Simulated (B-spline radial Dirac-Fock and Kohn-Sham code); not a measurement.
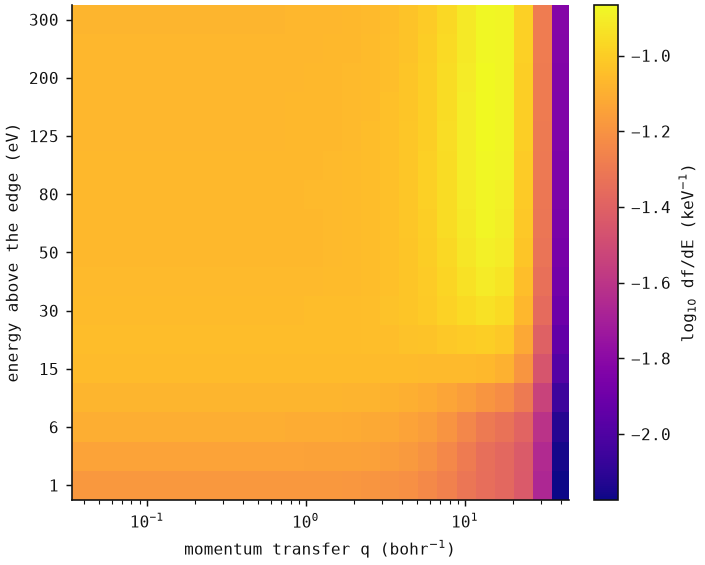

The generalised oscillator strength of one subshell against momentum transfer and energy above the edge (a Bethe surface; one row an energy, not to scale). It refers to atomic Sg, M2 (3p1/2) edge at 8263.7 eV (a computed orbital energy). Level of theory: first Born approximation, a Dirac–Hartree–Slater potential with a Latter tail, continuum alone (no white lines); calculated with a B-spline radial atomic code.

> Is there a maximum at finite q at 300 eV above the edge?

Yes, 0.133 keV⁻¹ near q = 13 bohr⁻¹.

> What is the optical limit 300 eV above the edge?

0.0838 keV⁻¹.
